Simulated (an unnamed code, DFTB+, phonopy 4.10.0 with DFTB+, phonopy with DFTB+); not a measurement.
# CsNa (Pm-3m): a ladder of cost for phonons, part 3 of 3

Wanted: phonons of CsNa (Pm-3m) from tight binding beside DFT, with their cost.

unnamed code; DFT PBE, scalar-relativistic, plane waves, PAW (first level; the others are named where they enter).

So far, highest frequency (cm⁻¹): step 6 (linear response in the unnamed code, PBE) 75.5; step 9 (from forces to phonons, DFTB+ GFN1-xTB (own cell)) 127.

The structure was built from a prototype and need not be the compound's stable phase.

### Step 12. Force constants by phonopy, DFTB+ GFN2-xTB

Level of this step: GFN2-xTB tight binding, periodic (phonopy 4.10.0 with DFTB+).

Contents of phonons.py:

```python
import numpy as np
import phonopy

ph = phonopy.load('phonopy_disp.yaml', produce_fc=False, is_nac=False)
f = np.load('forces.npy')
ph.forces = f - f.mean(axis=1, keepdims=True)
ph.produce_force_constants()
ph.symmetrize_force_constants()
ph.run_mesh([2, 2, 2], is_gamma_center=True)
m = ph.get_mesh_dict()
for q, w, x in zip(m['qpoints'], m['weights'], m['frequencies']):
    print('q', np.round(q, 4), 'weight', w, 'THz', np.round(x, 3))
ph.run_mesh([15, 15, 15], is_gamma_center=True)
ph.run_thermal_properties(temperatures=[100, 300], cutoff_frequency=0.05)
for t, F, S, C in zip(*ph.thermal_properties.thermal_properties):
    print(f'T {t:.0f} K  F {F:.3f} kJ/mol  S {S:.3f} J/K/mol  Cv {C:.3f} J/K/mol')
```

Started as:

```bash
python phonons.py
```

The program printed:

```text
<dir> DeprecationWarning: get_mesh_dict() is deprecated. Use the mesh property to access the Mesh result object; its qpoints, weights, frequencies, eigenvectors, and group_velocities attributes replace the dict keys.
  m = ph.get_mesh_dict()
q [0. 0. 0.] weight 1 THz [-0.925 -0.925 -0.925 -0.     0.     0.   ]
q [-0.5  0.   0. ] weight 3 THz [-1.212 -1.212 -0.362 -0.362 -0.326  0.946]
q [-0.5 -0.5  0. ] weight 3 THz [-1.192 -0.978 -0.978 -0.315  0.951  0.951]
q [-0.5 -0.5 -0.5] weight 1 THz [-0.998 -0.998 -0.998  0.396  0.396  0.396]
T 100 K  F -1.623 kJ/mol  S 29.148 J/K/mol  Cv 12.691 J/K/mol
T 300 K  F -9.104 kJ/mol  S 43.165 J/K/mol  Cv 12.793 J/K/mol
```

Worked out from the results:

```
share of modes beyond 3i cm⁻¹ on the dense interpolated mesh       : 0.7434
lowest frequency on the path                                       : -40.41 cm⁻¹
highest optical zone-centre mode (no LO-TO term)                   : -30.87 cm⁻¹
lowest optical zone-centre mode                                    : -30.87 cm⁻¹
lowest mode on the q mesh (acoustic ones at the zone centre apart) : -40.41 cm⁻¹
```

No LO-TO term; unit eigenvectors of the mass-weighted matrix. The modes at Γ (shares of kinetic energy by element, %) (negative means imaginary):

```tsv
mode	frequency (cm⁻¹)	symmetry	Cs %	Na %
1	-30.9	T1u	15	85
2	-30.9	T1u	15	85
3	-30.9	T1u	15	85
4	0.0	T1u	85	15
5	0.0	T1u	85	15
6	0.0	T1u	85	15
```

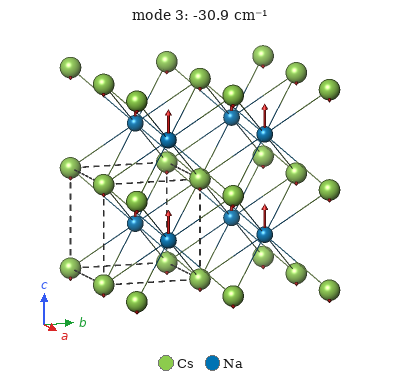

Displacement patterns of mode 3 at Γ; arrows are exaggerated. 2×2×2 cells are drawn. Some periodic images of atoms are drawn too.

Frequencies (cm⁻¹) at each irreducible wavevector; negative means imaginary. Frequencies by wavevector:

```tsv
q (fractions)	star	mode 1	mode 2	mode 3	mode 4	mode 5	mode 6
0 0 0	1	-30.87	-30.87	-30.87	0	0	0
-0.5 0 0	3	-40.41	-40.41	-12.06	-12.06	-10.88	31.57
-0.5 -0.5 0	3	-39.77	-32.62	-32.62	-10.5	31.71	31.71
-0.5 -0.5 -0.5	1	-33.3	-33.3	-33.3	13.21	13.21	13.21
```

Phonopy, no LO-TO term. Phonon branches along the path, in cm⁻¹:

```tsv
point	branch 1	branch 2	branch 3	branch 4	branch 5	branch 6
Γ	-31	-31	-31	0	0	0
X	-40	-40	-12	-12	-11	32
M	-40	-33	-33	-10	32	32
Γ	-31	-31	-31	0	0	0
R	-33	-33	-33	13	13	13
X	-40	-40	-12	-12	-11	32
jump to R	-33	-33	-33	13	13	13
M	-40	-33	-33	-10	32	32
```

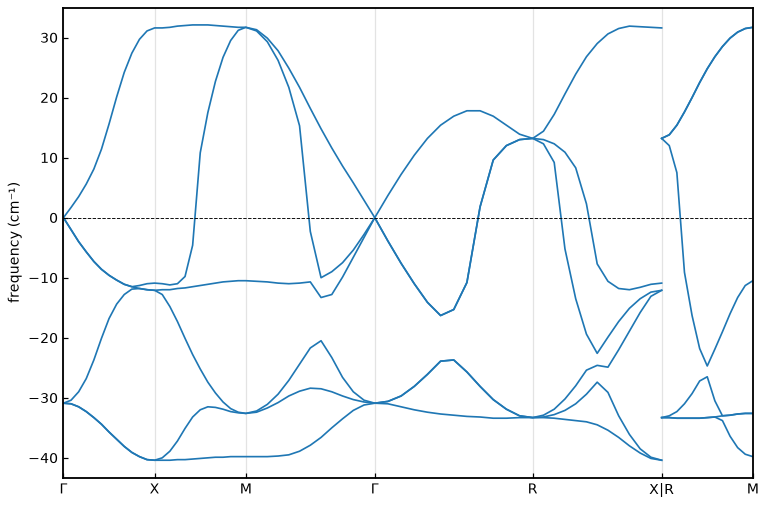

Phonon branches along the path.

The phonon density of states has structure finer than the step of the table below, so its rows give means over 5 cm⁻¹, whole bins alone (the curve runs from -50.2 to 42.5 cm⁻¹). Peaks (cm⁻¹: height): Cs -31.0: 0.108, -12.3: 0.152; Na -36.8: 0.118, 26.7: 0.0698.

Phonopy on the run's constants, 11x11x11 mesh, Gaussian sigma 2.0 cm-1. Phonon density of states against wavenumber; means over each step; values in 1/cm⁻¹/cell:

```tsv
wavenumber (cm⁻¹)	Cs	Na
-45	4.8e-5	0.00371
-40	0.00432	0.0728
-35	0.0578	0.112
-30	0.0991	0.0812
-25	0.0663	0.0407
-20	0.0658	0.0269
-15	0.109	0.0110
-10	0.104	0.0141
-5	0.0143	0.00765
0	0.00217	0.00244
5	0.00549	0.00609
10	0.0146	0.0194
15	0.0159	0.0300
20	0.0145	0.0398
25	0.0143	0.0605
30	0.0108	0.0599
35	0.00178	0.0116
40	5.7e-6	4.0e-5
```

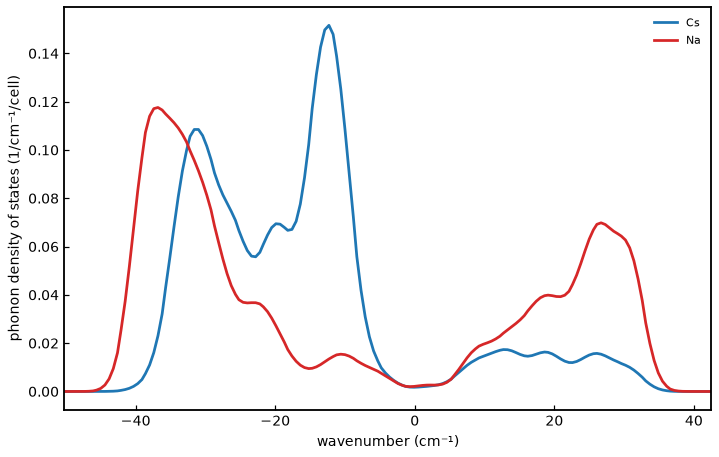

Phonon density of states against wavenumber.

The thermal lines of the log leave the imaginary modes out and are not taken as results.

The top of the spectrum, reached at another wavevector, goes from 76 cm⁻¹ in the first level to 32 cm⁻¹ in the same cell, which was relaxed with PBE and not with GFN2-xTB. An imaginary mode of 40i cm⁻¹ appears.

### Step 13. Side by side: unnamed-code PBE and DFTB+ GFN2-xTB

Modes are paired by rank here, not by symmetry.

Numbers from this step:

```
root-mean-square difference             : 67.39 cm⁻¹
largest difference                      : 106.4 cm⁻¹
root-mean-square difference on the path : 59.4 cm⁻¹
largest difference on the path          : 87.6 cm⁻¹
```

The 12 of 21 modes that differ most. Frequencies side by side:

```tsv
q (reciprocal lattice)	mode	unnamed-code PBE (cm⁻¹)	DFTB+ GFN2-xTB (cm⁻¹)
0 0 0	4	75.52	-30.87
0 0 0	5	75.52	-30.87
0 0 0	6	75.52	-30.87
0 0 -0.5	1	27.32	-40.41
0 0 -0.5	2	27.32	-40.41
0 0 -0.5	4	47.46	-12.06
0 0 -0.5	5	69.42	-10.88
0 -0.5 -0.5	3	24.36	-32.62
0 -0.5 -0.5	4	66.22	-10.5
-0.5 -0.5 -0.5	1	40.44	-33.3
-0.5 -0.5 -0.5	2	40.44	-33.3
-0.5 -0.5 -0.5	3	40.44	-33.3
```

Lines: unnamed-code PBE. The phonon branches at the labelled points (cm⁻¹):

```tsv
point	branch 1	branch 2	branch 3	branch 4	branch 5	branch 6
Γ	0	0	0	76	76	76
X	27	27	38	48	69	69
M	9	9	24	66	66	74
Γ	0	0	0	76	76	76
R	40	40	40	57	57	57
X	27	27	38	48	69	69
R	40	40	40	57	57	57
M	9	9	24	66	66	74
```

The same for DFTB+ GFN2-xTB:

```tsv
point	branch 1	branch 2	branch 3	branch 4	branch 5	branch 6
Γ	-31	-31	-31	0	0	0
X	-40	-40	-12	-12	-11	32
M	-40	-33	-33	-10	32	32
Γ	-31	-31	-31	0	0	0
R	-33	-33	-33	13	13	13
X	-40	-40	-12	-12	-11	32
R	-33	-33	-33	13	13	13
M	-40	-33	-33	-10	32	32
```

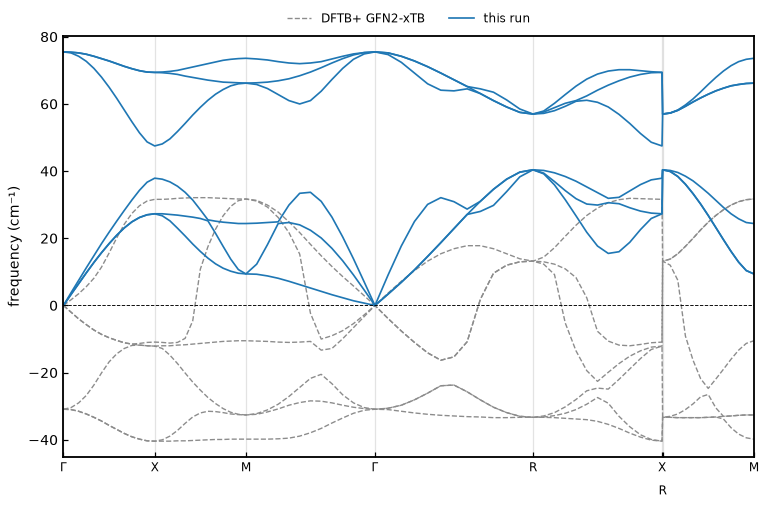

Phonon branches along the path; dashed: DFTB+ GFN2-xTB.

Differences on the mesh leave out the acoustic modes at Γ and count each listed wavevector once.

The largest difference on the solved modes is 106.4 cm⁻¹, 141 % of the first level's highest frequency, between 76 and 31i cm⁻¹ as paired by rank.

### Step 14. Forces on displaced supercells: too few charge iterations

One setting is spoiled on purpose, to see what the program and the frequencies make of it.

This step: GFN1-xTB tight binding, periodic (DFTB+ 25.1).

Contents of forces.py:

```python
import os
import numpy as np
from ase.io import read, write
from ase.units import Rydberg
from ase.calculators.dftb import Dftb
from glob import glob

def calculator(label):
    return Dftb(label=label, directory=label, kpts={'size': (4, 4, 4), 'gamma': True}, Hamiltonian_='xTB', Hamiltonian_Method='GFN1-xTB', Hamiltonian_SCCTolerance=1e-8, Hamiltonian_MaxSCCIterations=5, Hamiltonian_Filling='Fermi { Temperature [K] = 1160 }', Hamiltonian_Mixer='Broyden { MixingParameter = 0.1 }')

forces = []
for name in sorted(glob('POSCAR-*')):
    atoms = read(name, format='vasp')
    atoms.calc = calculator(name.replace('POSCAR', 'disp'))
    forces.append(atoms.get_forces())
    print(name, 'energy', round(atoms.get_potential_energy(), 6), 'eV  largest force', round(float(abs(forces[-1]).max()), 5), 'eV/A', flush=True)
np.save('forces.npy', np.array(forces))
```

Contents of POSCAR:

```
Cs Na
 1.0000000000000000
     5.2006766094936490    0.0000000000000000   -0.0000000000000000
     0.0000000000000000    5.2006766094936490    0.0000000000000000
    -0.0000000000000000    0.0000000000000000    5.2006766094936490
 Cs  Na 
   1   1
Direct
 -0.0000000000000000 -0.0000000000000000  0.0000000000000000
  0.4999999999999999  0.4999999999999999  0.4999999999999999
```

Contents of displace.py:

```python
import phonopy
from phonopy.interface.calculator import read_crystal_structure, write_supercells_with_displacements
cell, info = read_crystal_structure('POSCAR', interface_mode='vasp')
ph = phonopy.Phonopy(cell, supercell_matrix=[2, 2, 2], primitive_matrix='P')
ph.generate_displacements(distance=0.03)
write_supercells_with_displacements('vasp', ph.supercell, ph.supercells_with_displacements)
ph.save('phonopy_disp.yaml')
print(len(ph.supercells_with_displacements), 'displaced supercells of', len(ph.supercell), 'atoms')
```

Started as:

```bash
python displace.py
OMP_NUM_THREADS=2 python forces.py
```

The program printed:

```text
Note: The following floating-point exceptions are signalling: IEEE_INVALID_FLAG IEEE_DIVIDE_BY_ZERO IEEE_OVERFLOW_FLAG IEEE_UNDERFLOW_FLAG IEEE_DENORMAL
ERROR STOP
ase.calculators.calculator.CalculationFailed: Calculator "dftb" failed with command "dftb+ > disp-001.out" failed in <dir> with error code 1
```

The run ended with an error: “ase.calculators.calculator.CalculationFailed”.

The fault: too few charge iterations.

### Step 15. The ladder

Results are set side by side.

No LO-TO term in any row. Ladder, by row:

```tsv
level	volume (Å³/atom)	highest (cm⁻¹)	mean of the real modes (cm⁻¹)	deepest imaginary point, path included (cm⁻¹; 0: none)	zero-point energy (eV/cell)	CPU time (s)
unnamed-code PBE	70.33	75.5	45.1	0	0.01677	177
DFTB+ GFN1-xTB (own cell)	85.59	127.2	78.4	-12.4	–	–
DFTB+ GFN2-xTB	70.33	32.1	21.6	-40.4	–	–
```

The highest mode spans 32.1 to 127.2 cm⁻¹ over the rows.

### Step 16. Summary of results

```json
{"space group after relaxation": "Pm-3m", "volume per atom": "70.3 Å³", "highest optical zone-centre mode (no LO-TO term) (first level)": "75.5 cm⁻¹", "lowest mode on the q mesh (acoustic ones at the zone centre apart) (first level)": "9.42 cm⁻¹", "zero-point energy per atom (first level)": "8.38 meV", "heat capacity at 300 K (first level)": "24.8 J/(mol atoms K)", "highest frequency, unnamed-code PBE": "75.5 cm⁻¹", "highest frequency, DFTB+ GFN1-xTB (own cell)": "127.2 cm⁻¹", "highest frequency, DFTB+ GFN2-xTB": "32.1 cm⁻¹"}
```

In the first level's cell, DFTB+ GFN2-xTB misses unnamed-code PBE by 89 % of its highest frequency (root mean square). Each in its own relaxed cell, DFTB+ GFN1-xTB misses unnamed-code PBE by 56 % of its highest frequency (root mean square). With unnamed-code PBE, CsNa is stable on the wavevectors solved, and its spectrum reaches 76 cm⁻¹. DFTB+ GFN1-xTB (own cell) and DFTB+ GFN2-xTB stand 139 % apart by the same measure. Imaginary modes count as negative numbers here; near zero a small change of the force constants moves a frequency far, so these shares overstate differences in soft modes and another measure could rank the levels otherwise. Where modes are paired by rank, a crossing of modes can hide larger changes than these shares show. Run on this crystal but set aside and not shown: DFTB+ GFN1-xTB (far from the first level; it missed the first level by 182 % in the root mean square). On stability, DFTB+ GFN1-xTB (own cell) and DFTB+ GFN2-xTB disagree with the reference. Fitted and semiempirical models are trusted only near the systems that they were fitted to. These are harmonic frequencies at zero temperature: anharmonic shifts and linewidths and thermal expansion are left out. Spin-orbit coupling is left out, which can matter for the heavy elements here. In a metal the frequencies hang on the k mesh and the smearing, most of all near Kohn anomalies. The structure is a hypothetical one, built on a prototype.

[Host names and launcher messages were left out of these logs when they were recorded.]

[Logs are printed without paths, hosts, clocks, repeated set-up lines and the standing remarks that a program may print on its own settings, such as how far it seeks lower states.]

[Hosts, paths, dates, database ids (printed as entryN), source tags and the programs' standing remarks are cut or masked in the printed files.]
